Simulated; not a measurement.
# 2 CS2 + 4 C2H6 in a periodic box: molecular dynamics, part 2 of 3

Purpose: to see how the packed molecules move, order and perhaps react. The start is relaxed first. Runs: 300 steps of 0.5 fs under a Langevin thermostat at 350 K; 400 steps of 0.5 fs under a Langevin thermostat at 350 K. The molecules were packed at random to 0.724 g/cm³.

DFT PBE+D3(BJ), plane waves, PAW, scalar-relativistic, no spin polarisation. Earlier steps stand in the parts before.

## Step 5: The output, continued: dynamics from the start

Output, continued, shortened:

```text
md step     8: t =     4.00 fs  T =   216.4 K  F+E_penalty+E_count = -6504.63125553 eV  E_kin = 1.062711 eV  (6 SCF iters)
[...]
md step    24: t =    12.00 fs  T =   314.9 K  F+E_penalty+E_count = -6504.74224117 eV  E_kin = 1.546690 eV  (6 SCF iters)
[...]
md step    40: t =    20.00 fs  T =   239.9 K  F+E_penalty+E_count = -6504.40524823 eV  E_kin = 1.178487 eV  (8 SCF iters)
[...]
  atom   3  S     -0.08299934    -0.41166933    -0.22794962
  atom   4  S     -0.57402515     0.31790272     0.85533041
  atom   5  C     -0.79137899     1.08866619     0.90398100
  atom   6  S      1.23717881    -1.50584588    -1.66689947
  atom   7  C     -0.95843799     1.05119744    -0.22307475
  atom   8  C      0.00041975    -0.83105730     1.11381640
[...]
--- MD trajectory: 300 steps, t = 0.0 → 150.0 fs ---
  final state: T = 360.3 K   F+E_penalty+E_count = -6503.56152564 eV   E_kin = 1.769946 eV
```

Wall time 7.7 min (1 thread of Intel Xeon 6975P-C (Granite Rapids), shared host); peak memory 0.58 GiB.

## Step 6: Frames and traces

The trajectory, every 22 steps (energies from step 0); msd is the mean square displacement from the start, the centre of mass held:

```csv
time (fs),T (K),potential energy change (meV/atom),msd H (Å²),msd C (Å²),msd S (Å²)
0.0,341,0.0,0.000,0.000,0.000
11.0,321,11.4,0.028,0.005,0.003
22.0,295,12.7,0.066,0.019,0.010
33.0,257,19.2,0.126,0.033,0.017
44.0,287,23.6,0.165,0.055,0.022
55.0,302,25.5,0.256,0.074,0.029
66.0,311,31.4,0.328,0.091,0.035
77.0,309,34.4,0.432,0.102,0.038
88.0,319,37.5,0.506,0.120,0.048
99.0,266,40.9,0.609,0.127,0.062
110.0,307,37.6,0.679,0.138,0.072
121.0,302,42.3,0.740,0.152,0.080
132.0,295,39.3,0.786,0.176,0.091
143.0,417,35.4,0.840,0.188,0.102
150.0,360,44.0,0.851,0.200,0.113
```

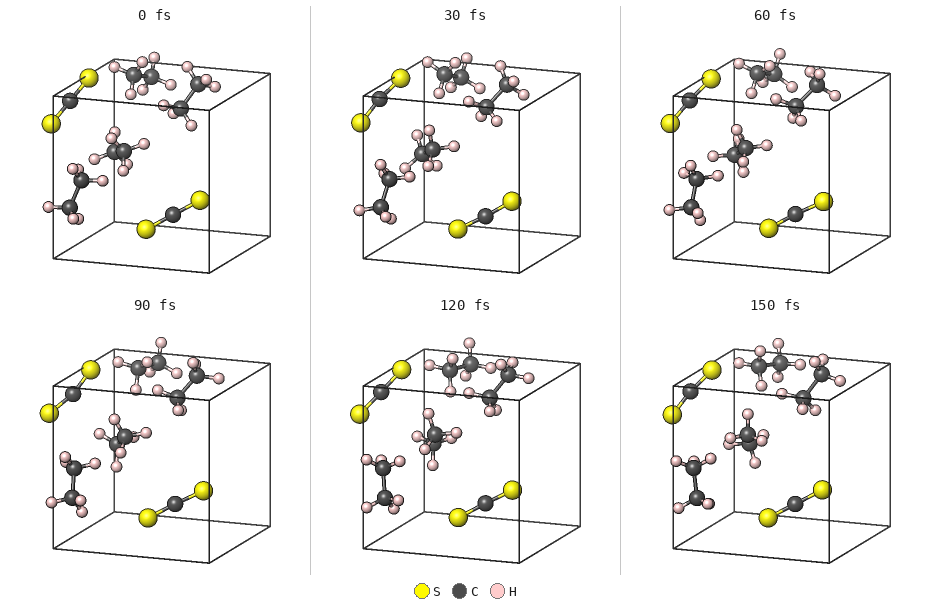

The system at six times, viewed slightly off an axis. Each atom of the cell is drawn once. Atoms are followed across the cell's faces. Sticks are the contacts of the first frame, kept unless stretched by 40 %.

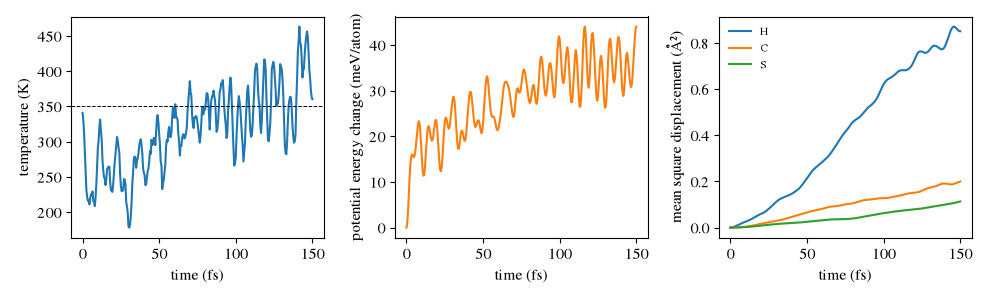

Time series of the run, each on its own scale. The dashed line is the set temperature.

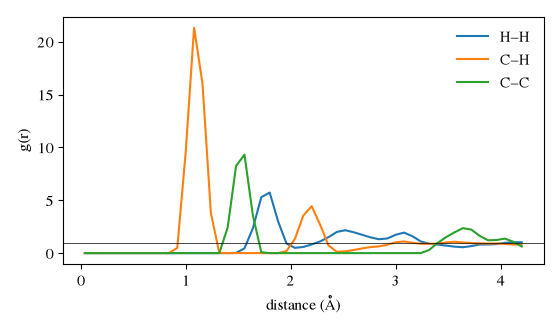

Pair distribution functions over the second half of the run, in bins of 0.08 Å, lightly smoothed, out to 4.3 Å.

First peaks of g(r) (not always the tallest), and, where a minimum follows, the mean number of second-named atoms round a first-named one up to the next minimum:

```
pair  peak (Å)  height  minimum (Å)  neighbours
 H–H      1.80     5.7         2.04         2.1
 C–H      1.08    21.3         1.40         2.4
 C–C      1.56     9.3         1.80         0.8
```

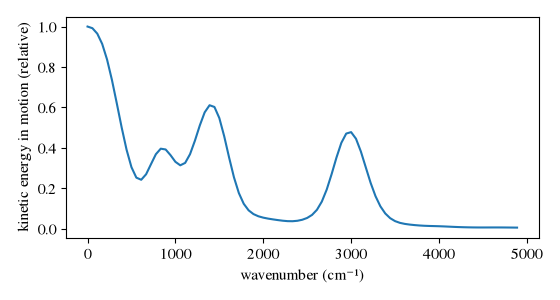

Power spectrum of the mass-weighted velocities; a run of 150 fs resolves no finer than about 440 cm⁻¹.

Maxima of the velocity power spectrum (cm⁻¹, relative height; resolution about 440 cm⁻¹): 830 (40), 1390 (61), 3000 (48).

## Step 7: Positions and forces

Extended XYZ, with forces in eV/Å:

```xyz
38
Lattice="8.549 0.000 0.000 0.000 8.549 0.000 0.000 0.000 8.549" Properties=species:S:1:pos:R:3:forces:R:3 pbc="T T T" time_fs=50.0 T=311 dE=0.8759
S     4.931    6.708    2.668   -0.419    0.122    0.130
C     5.487    5.420    1.997    1.209   -0.744   -0.567
S     6.269    4.225    1.310   -0.781    0.566    0.415
S     3.677    8.610    8.243    0.097   -0.370    0.142
C     4.546    7.728    7.284   -0.215    0.677   -0.332
S     5.390    7.069    6.150    0.076   -0.447    0.216
C     7.968    0.995    4.044    0.525    0.392    0.548
C     8.742    0.946    2.723    1.869   -0.166    1.348
H     7.440    1.954    4.242    0.087   -0.294   -0.604
H     7.238    0.189    4.187    0.096   -0.054   -0.040
H     8.701    0.999    4.882   -0.271   -0.483   -0.207
H     9.276   -0.018    2.486   -0.772    0.442    0.374
H     8.184    1.247    1.887   -1.081    0.306   -1.319
H     9.596    1.663    2.805   -0.522   -0.150   -0.146
C     1.896    4.037    6.741   -0.388   -1.455    0.337
C     1.112    4.865    7.737   -0.717    0.801    0.139
H     1.136    3.567    6.097    0.170   -0.127   -0.182
H     2.618    4.481    6.061    0.252    0.518    0.247
H     2.360    3.169    7.306   -0.055    0.853   -0.684
H     1.721    5.386    8.503   -0.135   -0.304   -0.187
H     0.438    5.648    7.281    0.641   -0.561    0.127
H     0.421    4.141    8.220    0.252    0.507    0.205
C     8.798    1.232    7.837   -0.631    0.640   -0.192
C     7.364    1.523    7.461   -0.787    1.103   -0.606
H     9.235    1.947    8.504    0.215    1.186    0.262
H     8.914    0.373    8.447    0.043   -1.623   -0.001
H     9.376    1.239    6.919    0.505   -0.446   -0.119
H     6.956    0.791    6.759    0.068   -0.201    0.047
H     6.618    1.653    8.248    0.139   -0.448    0.653
H     7.242    2.500    6.936    0.446   -0.323   -0.014
C     4.379    2.197    4.914    1.869    0.753    0.186
C     3.466    1.220    4.289   -0.461   -1.973    0.258
H     5.344    2.249    4.322   -0.784    0.240    0.578
H     3.984    3.209    5.054   -0.179    0.040   -0.529
H     4.650    1.943    5.950    0.139   -0.404   -0.137
H     2.695    0.867    4.982   -0.206    0.046    0.197
H     2.939    1.533    3.423   -0.454    0.854   -0.973
H     3.946    0.276    3.935    0.161    0.527    0.430
38
Lattice="8.549 0.000 0.000 0.000 8.549 0.000 0.000 0.000 8.549" Properties=species:S:1:pos:R:3:forces:R:3 pbc="T T T" time_fs=100.0 T=278 dE=1.5678
S     4.843    6.644    2.686   -0.134    0.636    0.296
C     5.611    5.461    2.053    0.615   -2.034   -1.049
S     6.263    4.167    1.367   -0.524    1.499    0.800
S     3.873    8.666    8.229   -0.210    0.496   -0.078
C     4.666    7.983    7.074   -0.061   -0.823    0.788
S     5.472    7.014    6.163    0.205    0.122   -0.540
C     8.173    0.860    4.102    0.951   -1.098    0.035
C     8.845    1.075    2.728   -2.597    0.186   -0.882
H     7.824    1.762    4.614   -0.194    0.026   -0.294
H     7.374    0.159    3.865   -0.664    0.048    0.515
H     8.818    0.300    4.856   -0.337    0.652   -0.903
H     9.315    0.157    2.396    0.594   -0.180   -0.067
H     8.001    1.248    1.912    1.392   -0.128    1.462
H     9.473    1.940    2.691    0.797    0.442   -0.115
C     1.930    4.155    6.685    1.273    0.796    0.638
C     1.469    5.015    7.828    1.201    1.437    0.834
H     1.171    4.186    5.959   -1.025   -0.105   -1.471
H     2.879    4.482    6.254    0.022    0.209   -0.147
H     2.066    3.140    6.987    0.136   -0.880    0.286
H     2.176    5.081    8.715   -0.466   -0.200   -0.887
H     1.268    6.080    7.524    0.089   -0.740    0.119
H     0.564    4.590    8.188   -1.180   -0.218    0.643
C     8.788    1.353    7.512   -1.077   -1.058   -0.142
C     7.295    1.834    7.544    2.384    1.764    1.444
H     9.381    1.872    8.239    0.379    1.095    0.326
H     8.887    0.328    7.994   -0.211    0.421   -1.353
H     9.230    1.498    6.475   -0.305   -0.653    1.306
H     6.635    1.410    6.865   -1.038   -1.283   -1.279
H     6.892    1.798    8.559   -0.143   -0.464    0.101
H     7.276    2.919    7.330    0.073   -0.071   -0.167
C     4.551    2.247    5.114    1.558    0.678    0.696
C     3.471    1.487    4.359   -1.955    1.400   -2.286
H     5.582    2.293    4.621   -1.278   -0.139    0.325
H     4.313    3.302    5.461   -0.090   -0.903   -1.028
H     4.735    1.796    6.114   -0.075   -0.159   -0.530
H     2.445    2.063    4.448    1.739   -1.078   -0.275
H     3.595    1.218    3.216    0.240    1.324    1.688
H     3.271    0.491    4.671   -0.082   -1.016    1.191
38
Lattice="8.549 0.000 0.000 0.000 8.549 0.000 0.000 0.000 8.549" Properties=species:S:1:pos:R:3:forces:R:3 pbc="T T T" time_fs=150.0 T=360 dE=1.6737
S     4.862    6.624    2.729   -0.145   -0.324   -0.275
C     5.386    5.340    1.989    0.151    0.809    0.560
S     6.070    4.124    1.310   -0.083   -0.412   -0.228
S     3.987    8.778    8.253   -0.574    0.318    0.855
C     4.710    7.886    7.221   -0.791    1.089    0.904
S     5.418    7.164    6.091    1.237   -1.506   -1.667
C     8.388    0.939    4.173   -0.958    1.051   -0.223
C     8.707    1.255    2.693    0.000   -0.831    1.114
H     8.430    1.896    4.760   -0.195   -0.650   -0.307
H     7.331    0.546    4.241    0.997    0.099    0.215
H     9.104    0.269    4.635    0.142   -0.402    0.124
H     8.978    0.346    2.145    0.612    0.142   -0.050
H     7.820    1.570    2.221   -1.483    0.588   -0.685
H     9.370    2.103    2.615    0.874   -0.005   -0.267
C     1.859    4.409    6.665   -1.638   -0.435    0.166
C     1.459    5.255    7.915    0.087   -1.764    0.772
H     1.091    4.764    5.890    1.030   -0.975    0.438
H     2.848    4.749    6.346    0.116   -0.246   -0.193
H     1.838    3.228    6.793   -0.006    2.446   -0.159
H     2.193    5.166    8.714    0.494   -0.349    0.302
H     1.549    6.294    7.668   -0.660    0.885   -0.284
H     0.501    4.944    8.439    0.606    0.587   -0.980
C     8.570    1.247    7.649    0.916    1.372    0.533
C     7.201    1.891    7.551   -1.260   -2.081   -0.012
H     9.119    1.536    8.591   -0.390    0.222   -0.756
H     8.592    0.170    7.725   -0.381   -0.618   -0.480
H     9.141    1.613    6.782    0.372   -0.492    0.207
H     6.607    1.518    6.661    0.816    0.402    0.784
H     6.612    1.550    8.415   -0.187    0.100    0.044
H     7.149    2.959    7.564    0.416    0.927   -0.182
C     4.655    2.454    5.212   -0.390   -0.482    1.247
C     3.454    2.083    4.442    0.261   -4.032   -0.591
H     5.493    1.830    5.165    1.276   -1.618   -1.044
H     5.093    3.392    5.068    0.218    2.050   -0.801
H     4.541    2.413    6.260   -0.822    0.087    1.692
H     2.526    2.477    4.711   -1.534    0.749    1.137
H     3.588    2.438    3.483    0.273    0.702   -2.671
H     3.264    0.882    4.261    0.602    2.597    0.760
```

Reading of run 1. Against a set 350 K the second half averages 356 K with a spread of 43 K (in equilibrium 38 atoms would scatter by about 46 K, over a far longer run). Over the second half H atoms stand 0.8 Å (root mean square) from where they began, and the farthest move is 1.7 Å.

## Step 8: Run 2

400 steps of 0.5 fs under a Langevin thermostat at 350 K, starting from the last frame of an earlier run, with new velocities.

File input.yaml:

```yaml
accuracy: low
crystal:
  lattice:
    - [8.548968, 0.0, 0.0]
    - [0.0, 8.548968, 0.0]
    - [0.0, 0.0, 8.548968]
  atoms:
    - { symbol: S, position: [0.56868753, 0.7747944, 0.31917745] }
    - { symbol: C, position: [0.62997141, 0.62468222, 0.23260152] }
    - { symbol: S, position: [0.70998711, 0.48242096, 0.15318473] }
    - { symbol: S, position: [0.46635485, 1.02683735, 0.96534128] }
    - { symbol: C, position: [0.5509718, 0.92242164, 0.84463549] }
    - { symbol: S, position: [0.63373717, 0.83793331, 0.71249051] }
    - { symbol: C, position: [0.98120351, 0.10981124, 0.48817762] }
    - { symbol: C, position: [1.01851224, 0.14678185, 0.31499919] }
    - { symbol: H, position: [0.98611276, 0.22173835, 0.55673602] }
    - { symbol: H, position: [0.85754993, 0.06382715, 0.49608866] }
    - { symbol: H, position: [1.064891, 0.03145193, 0.54213643] }
    - { symbol: H, position: [1.05013956, 0.04051119, 0.25087133] }
    - { symbol: H, position: [0.91472867, 0.18362619, 0.25981308] }
    - { symbol: H, position: [1.09602631, 0.24594634, 0.30582477] }
    - { symbol: C, position: [0.21743394, 0.51572685, 0.77960185] }
    - { symbol: C, position: [0.17068993, 0.61465556, 0.92582046] }
    - { symbol: H, position: [0.12757253, 0.55727685, 0.68893936] }
    - { symbol: H, position: [0.33310715, 0.55545565, 0.74225062] }
    - { symbol: H, position: [0.21502452, 0.37756818, 0.79461397] }
    - { symbol: H, position: [0.25648041, 0.60431227, 1.01929224] }
    - { symbol: H, position: [0.18117902, 0.73625953, 0.89698649] }
    - { symbol: H, position: [0.05858152, 0.57826962, 0.98713969] }
    - { symbol: C, position: [1.00246646, 0.1458981, 0.89466443] }
    - { symbol: C, position: [0.84230809, 0.22116055, 0.88332624] }
    - { symbol: H, position: [1.06667482, 0.1797175, 1.00495471] }
    - { symbol: H, position: [1.00499059, 0.01990382, 0.9036666] }
    - { symbol: H, position: [1.06923058, 0.18864494, 0.79325357] }
    - { symbol: H, position: [0.77289525, 0.17750981, 0.77913068] }
    - { symbol: H, position: [0.77340605, 0.18130586, 0.98434736] }
    - { symbol: H, position: [0.83625011, 0.34607865, 0.88474499] }
    - { symbol: C, position: [0.54454642, 0.28701831, 0.60963827] }
    - { symbol: C, position: [0.40402274, 0.24368931, 0.51959692] }
    - { symbol: H, position: [0.6425215, 0.21401267, 0.60414934] }
    - { symbol: H, position: [0.5957443, 0.39681013, 0.59277268] }
    - { symbol: H, position: [0.53117266, 0.28226687, 0.73226271] }
    - { symbol: H, position: [0.29547947, 0.28979008, 0.55107571] }
    - { symbol: H, position: [0.41971979, 0.28519168, 0.40739144] }
    - { symbol: H, position: [0.38186256, 0.10314432, 0.49844114] }
basis:
  ecutwfc: 420.0
kpoints:
  mp_grid: { grid: [1, 1, 1] }
hamiltonian:
  xc: pbe
  dispersion: d3bj
scf:
  occupations: { method: fermi_dirac, width: 0.02 }
  lower_state_search: "off"
md:
  timestep: 0.5
  n_steps: 400
  ensemble: nvt_langevin
  temperature: 350.0
  initial_velocities: maxwell_boltzmann
  seed: 912834
  friction: 0.005
```

Run with:

```console
$ dft run input.yaml --threads 1 --pin off --max-ram 3072MiB --backend cpu --events-out ev --progress --plain --runs-dir out
```

Standard output, shortened:

```text
Warning: md: disabling space-group detection — thermal motion breaks the input geometry's symmetry, so no spatial operation reduces the k-mesh or symmetrises the density; time reversal is kept, so that k and −k are solved as one point where they differ and the mesh holds both, and exact [...]
Warning: RAYON_NUM_THREADS=1 ignored (pool sized by the plan → 1); use --threads N
[...]
[... 3 set-up lines as earlier in the session ...]
[...]
Bands: 82, of which v1, the nominal top of the filled ones, is band 44 counted from 1 (43 counted from 0)
[... 1 set-up line as earlier in the session ...]
k-points: 1
[...]
SCF iter   1: F=—  HF=-6503.722746 eV  |F-HF|=—  |Δ(HF+E_count)|=         —  Δρ=4.05e-3  dr2=3.75e-1  ethr=1.77e-3  ⟨swp⟩=6.0  Hψ=397  notcnv=0  defer=24
[...]
md step     0: t =     0.00 fs  T =   340.8 K  F+E_penalty+E_count = -6503.56152530 eV  E_kin = 1.673917 eV  (10 SCF iters)
[...]
md step     3: t =     1.50 fs  T =   395.4 K  F+E_penalty+E_count = -6503.82083246 eV  E_kin = 1.942252 eV  (8 SCF iters)
md step     4: t =     2.00 fs  T =   414.2 K  F+E_penalty+E_count = -6503.96273923 eV  E_kin = 2.034585 eV  (8 SCF iters)
```

## Step 9: The output, continued: dynamics from the last frame of the run before

Output, continued, shortened:

```text
md step     5: t =     2.50 fs  T =   438.0 K  F+E_penalty+E_count = -6504.07433370 eV  E_kin = 2.151412 eV  (5 SCF iters)
[...]
md step    22: t =    11.00 fs  T =   360.3 K  F+E_penalty+E_count = -6503.66680317 eV  E_kin = 1.769867 eV  (5 SCF iters)
[...]
md step    39: t =    19.50 fs  T =   454.6 K  F+E_penalty+E_count = -6504.17997930 eV  E_kin = 2.233123 eV  (5 SCF iters)
[...]
  atom   3  S      0.12413881    -0.10284853     0.00303607
  atom   4  S     -0.76615874     0.77311894     1.12237455
  atom   5  C      0.99155959    -0.86894469    -1.48275380
  atom   6  S     -0.17820793     0.15372962     0.31745541
  atom   7  C      0.52632021     1.42171981     1.89970181
  atom   8  C      1.82795137     0.78854972    -1.87928796
[...]
--- MD trajectory: 400 steps, t = 0.0 → 200.0 fs ---
  final state: T = 328.2 K   F+E_penalty+E_count = -6503.93206656 eV   E_kin = 1.612029 eV
```

Run time: 10 min. Hardware: 1 thread of Intel Xeon 6975P-C (Granite Rapids), shared host; peak memory 0.59 GiB.

## Step 10: What the atoms did

One step in 16; energies are changes from step 0; msd is the mean square displacement from the start, the centre of mass held:

```csv
time (fs),T (K),potential energy change (meV/atom),msd H (Å²),msd C (Å²),msd S (Å²)
0.0,341,0.0,0.000,0.000,0.000
8.0,444,-14.9,0.041,0.003,0.001
16.0,371,-3.1,0.100,0.012,0.006
24.0,344,-7.8,0.137,0.024,0.013
32.0,349,-11.9,0.222,0.039,0.020
40.0,304,-5.2,0.289,0.055,0.030
48.0,318,-8.0,0.314,0.075,0.038
56.0,317,-5.4,0.367,0.089,0.047
64.0,372,-17.1,0.394,0.108,0.056
72.0,294,-4.8,0.391,0.137,0.062
80.0,366,-17.9,0.436,0.155,0.071
88.0,346,-14.9,0.477,0.183,0.079
96.0,292,-7.4,0.524,0.221,0.085
104.0,338,-11.2,0.618,0.245,0.099
112.0,297,-9.0,0.666,0.283,0.112
120.0,351,-13.7,0.740,0.314,0.129
128.0,309,-6.4,0.874,0.340,0.144
136.0,346,-12.0,0.958,0.382,0.153
144.0,375,-16.1,1.035,0.418,0.167
152.0,356,-13.6,1.195,0.441,0.178
160.0,338,-11.5,1.374,0.467,0.186
168.0,372,-20.9,1.537,0.495,0.200
176.0,323,-13.3,1.634,0.537,0.208
184.0,347,-9.5,1.767,0.580,0.220
192.0,359,-14.2,1.980,0.620,0.234
200.0,328,-9.8,2.105,0.668,0.246
```

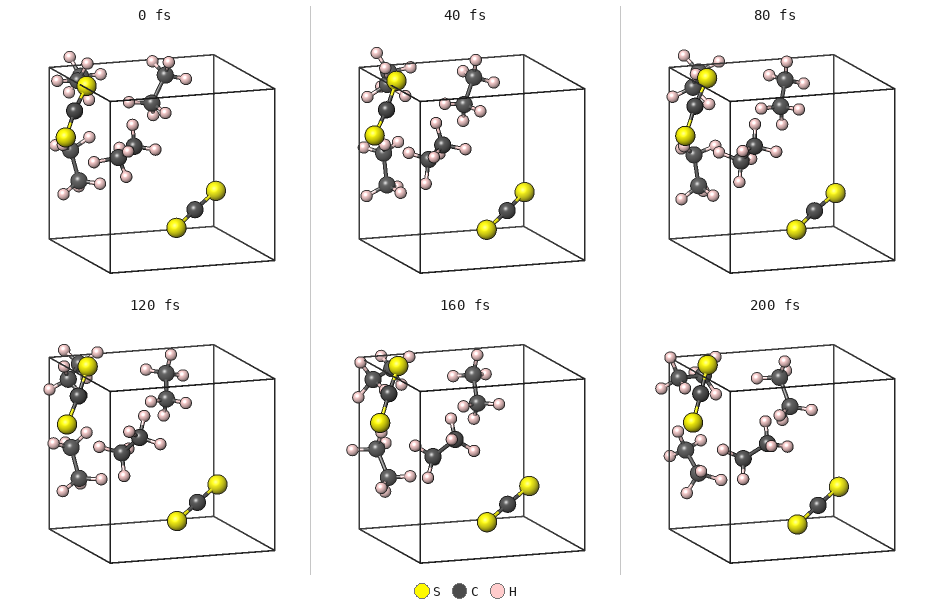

The system at six times, viewed slightly off an axis. Each atom of the cell is drawn once. Atoms are followed across the cell's faces. Sticks are the contacts of the first frame, kept unless stretched by 40 %.

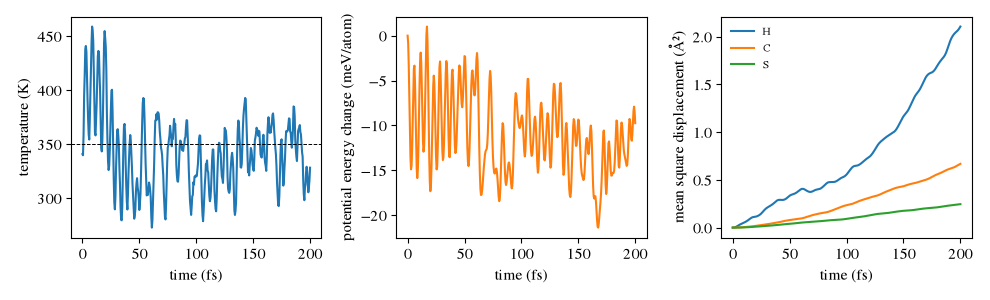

Traces against time; each panel has its own scale. The dashed line is the set temperature.

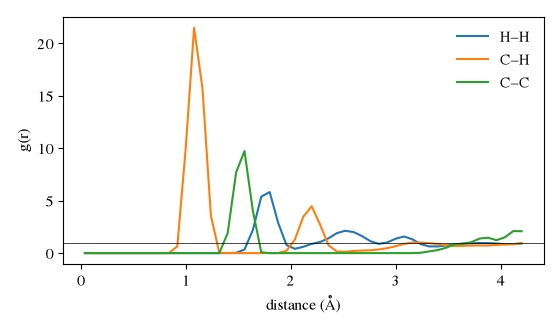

Pair distribution functions over the second half of the run, in bins of 0.08 Å, lightly smoothed, out to 4.3 Å.

First peaks of g(r) (not always the tallest), and, where a minimum follows, the mean number of second-named atoms round a first-named one up to the next minimum:

| pair | peak (Å) | height | minimum (Å) | neighbours |
| --- | --- | --- | --- | --- |
| H–H | 1.80 | 5.8 | 2.04 | 2.1 |
| C–H | 1.08 | 21.5 | 1.40 | 2.4 |
| C–C | 1.56 | 9.7 | 1.80 | 0.8 |

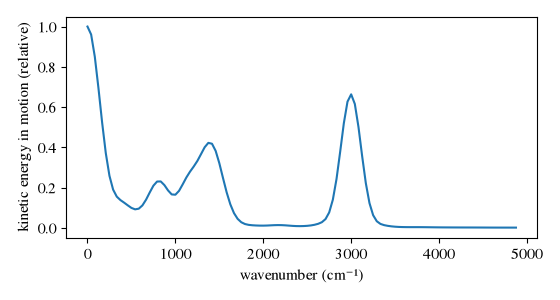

Power spectrum of the mass-weighted velocities; a run of 200 fs resolves no finer than about 330 cm⁻¹.

Maxima of the velocity power spectrum (cm⁻¹, relative height; resolution about 330 cm⁻¹): 1380 (42), 3000 (66).

(Continued in part 3 of 3.)
